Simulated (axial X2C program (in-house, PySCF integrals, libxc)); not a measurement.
**Run report: YBr, relativistic diatomic calculation**

YBr, single determinant with M_S = 1 and |Λ| = 2 (not the lowest found). Computed at this level: PBE0, spin-free X2C-1e, Y dyall-cv3z, Br dyall-cv3z (cores contracted) (axial X2C program (in-house, PySCF integrals, libxc)).

### Input
```
{"zs": [39, 35], "q": 0, "bas": ["dyall-cv3z", "dyall-cv3z"], "levels": ["PBE0", "HF", "PW91"], "cc": true, "r0": 2.77, "thr": -1.0, "nmax": 90, "npts": 10, "nst": 2, "ntry": 6}
```

The line is the task of a batch: nuclear charges, charge, bases, the levels to run, a first guess of the distance and further settings. This report covers PBE0 without spin-orbit coupling. The log is that of the reference distance 2.539 Å, started from orbitals converged before.

Launched within a batch (the task file carries these settings):
```bash
python <driver script> task.json out
```

### Log
```
spin-free X2C-1e  PBE0
basis functions 263  fitting functions 1312  grid points 5803
iter        total energy     max residual
   1      -5990.805759125     9.81e-05
   2      -5990.805759153     5.63e-05
   3      -5990.805759165     7.45e-06
   4      -5990.805759167     6.03e-06
converged
one-electron -8870.96311646  Coulomb 2798.59890734  exact exchange -49.92261092  xc functional -153.01161061  nuclear repulsion 284.49267149
```

### The points of the curve

| R (Å) | E (hartree) | dipole (D; origin at the first atom, positive when the second is positive) | highest filled (eV) | lowest empty (eV) |
| --- | --- | --- | --- | --- |
| 2.209 | −5990.764575 | −2.93 | −3.22 | −1.75 |
| 2.311 | −5990.786885 | −3.26 | −3.38 | −1.83 |
| 2.387 | −5990.797054 | −3.53 | −3.50 | −1.90 |
| 2.463 | −5990.803009 | −3.84 | −3.62 | −1.97 |
| 2.539 | −5990.805759 | −4.16 | −3.74 | −2.04 |
| 2.628 | −5990.805917 | −4.57 | −3.88 | −2.13 |
| 2.717 | −5990.803699 | −5.00 | −4.02 | −2.22 |
| 2.831 | −5990.798452 | −5.58 | −4.19 | −2.34 |
| 2.971 | −5990.789819 | −6.31 | −4.40 | −2.50 |

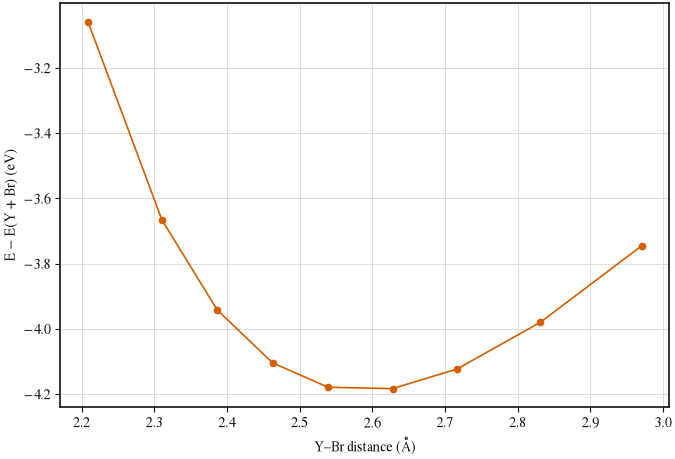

**Figure 1.** Energy at 9 bond lengths, for one set of occupations held fixed; the line joins the points. A polynomial of degree 6 through 8 points gives rₑ = 2.587 Å, ωₑ = 248.7 cm⁻¹, ωₑxₑ = 0.57 cm⁻¹ and Bₑ = 0.06023 cm⁻¹. The minimum lies 4.19 eV below Y + Br, each computed as one determinant at the same level.

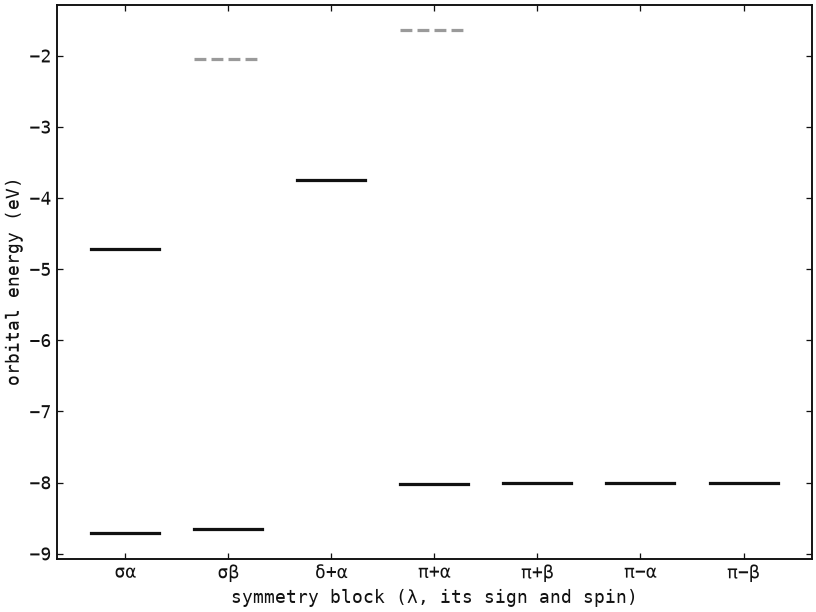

**Figure 2.** Orbital energies near the frontier at 2.54 Å, filled (solid) and empty (dashed); a label such as π−α means λ = −1 and α spin. The highest filled orbital (δ+α; 100 % Y d) lies at −3.74 eV, the lowest empty one (σβ; 81 % Y s, 12 % Y p) at −2.04 eV.

### Summary

| quantity | value |
| --- | --- |
| outcome | converged |
| bond length rₑ | 2.587 Å |
| ωₑ | 248.7 cm⁻¹ |
| energy at the minimum | −5990.80619 hartree |
| depth below the fragments | 4.19 eV |
| largest ⟨S²⟩ along the curve | 2.00 |
| hardware | 1 thread of Arm Neoverse V2, 24 GiB of memory available, shared host |
| wall time | 14 s |
| peak memory | 0.76 GiB |

### Remarks

To bear in mind: 9 of the 10 points asked for were kept.
